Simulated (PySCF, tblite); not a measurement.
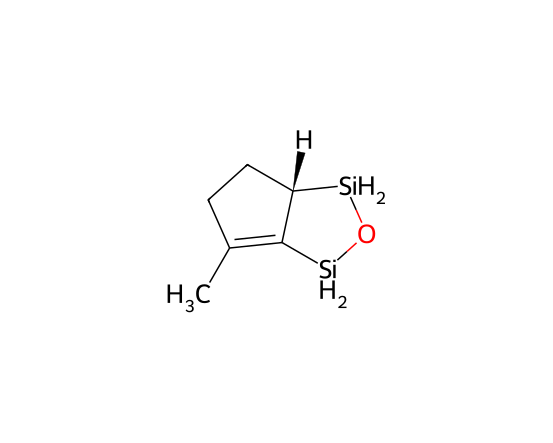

Skeletal drawing of a molecule.

Question: Give its SMILES.

Answer: CC1=C2[SiH2]O[SiH2][C@H]2CC1

Question: Give the formula, hydrogens included.

Answer: C6H12OSi2.

Question: An optimisation with GFN2-xTB gave a structure of which point group?

Answer: C1.

More results for the same structure follow; atom numbers are the same in all pictures, views and colours differ. The geometry was computed by an optimisation with GFN2-xTB. A GFN2-xTB frequency run at this geometry shows a minimum.

NMR shielding

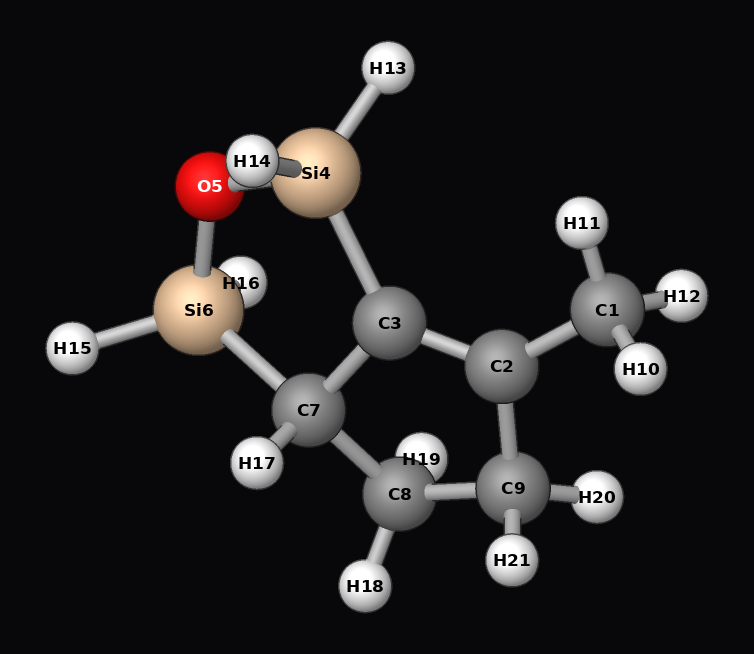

A GFN2-xTB frequency run at this geometry shows a minimum. Level of theory: GIAO PBE0/pcSseg-1 NMR shielding, non-relativistic, gas phase (PySCF 2.14.0). Principal shieldings σ11 ≤ σ22 ≤ σ33, span Ω = σ33 − σ11, skew κ = 3(σiso − σ22)/Ω.

Give the shielding tensors of the O atoms.

```csv
atom,σ11,σ22,σ33,σiso,Ω,κ
O5,229.4,303.1,371.2,301.3,141.8,−0.04
```

Shieldings and span in ppm.

Electronic properties

A GFN2-xTB frequency run at this geometry shows a minimum. Properties computed with PBE0/pcSseg-1, gas phase (PySCF 2.14.0).

Question: Give the HOMO energy (Kohn–Sham orbital) at this level.

Answer: −6.74 eV.

Question: Give the dipole moment at this level.

Answer: 2.47 D.

Question: Give the HOMO–LUMO gap at this level.

Answer: 6.56 eV.

Ring current

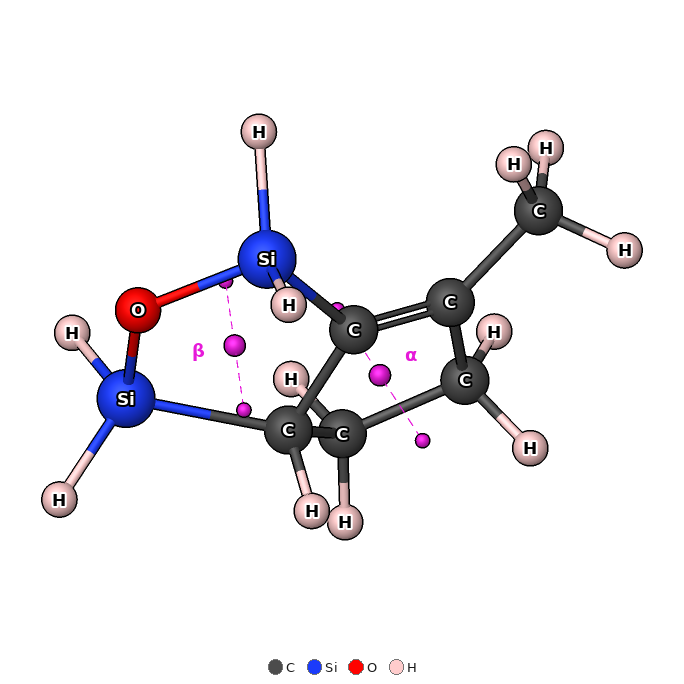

The small points mark where nucleus-independent chemical shifts (NICS) were computed: at the centre of each lettered ring and 1 Å above and below it. A GFN2-xTB frequency run at this geometry shows a minimum. Method: GIAO PBE0/pcSseg-1 NMR shielding, non-relativistic, gas phase (PySCF 2.14.0).

Give NICS(0), NICS(1) and the out-of-plane component NICS(1)zz for each ring (means of the two sides).

```
ring  members  NICS(0)  NICS(1)  NICS(1)zz
   α       C5     −1.1     −2.9       −1.1
   β   C2OSi2     −3.1     −2.2       −0.5
```

Values in ppm.

Question: What do the values say about the ring currents?

Answer: Ring α: weak, as in a non-aromatic ring. Ring β: weak, as in a non-aromatic ring. NICS is one index among several.

Charges

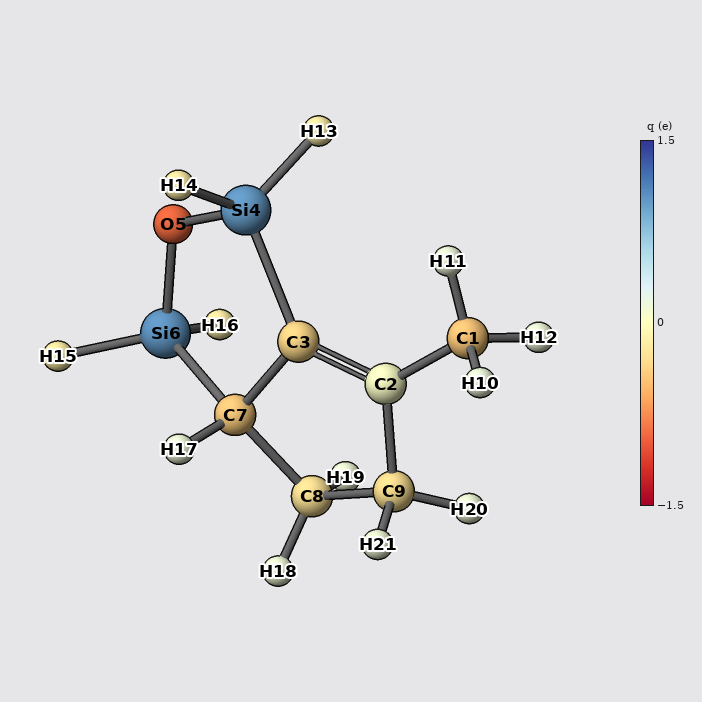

Atoms are coloured by their IAO charges. A GFN2-xTB frequency run at this geometry shows a minimum. Properties computed with PBE0/pcSseg-1, gas phase (PySCF 2.14.0).

Give the IAO charges atom by atom.

| atom | value (e) |
| --- | --- |
| C1 | −0.43 |
| C2 | 0.04 |
| C3 | −0.33 |
| Si4 | 0.98 |
| O5 | −0.90 |
| Si6 | 1.00 |
| C7 | −0.40 |
| C8 | −0.25 |
| C9 | −0.27 |
| H10 | 0.15 |
| H11 | 0.14 |
| H12 | 0.15 |
| H13 | −0.14 |
| H14 | −0.15 |
| H15 | −0.14 |
| H16 | −0.15 |
| H17 | 0.14 |
| H18 | 0.14 |
| H19 | 0.13 |
| H20 | 0.14 |
| H21 | 0.14 |

The geometry is semi-empirical. Around Si such bond lengths and angles can be off by a tenth of an ångström or more and by several degrees, and values that hang on the shape move with them.

Wall times with 21 atoms in the input: PBE0/pcSseg-1 NMR shielding in PySCF, 2.6 min, on one thread of Intel Xeon at 2.5 GHz. Time covers all that its run computed. The hosts were shared with other jobs, which can slow a run.
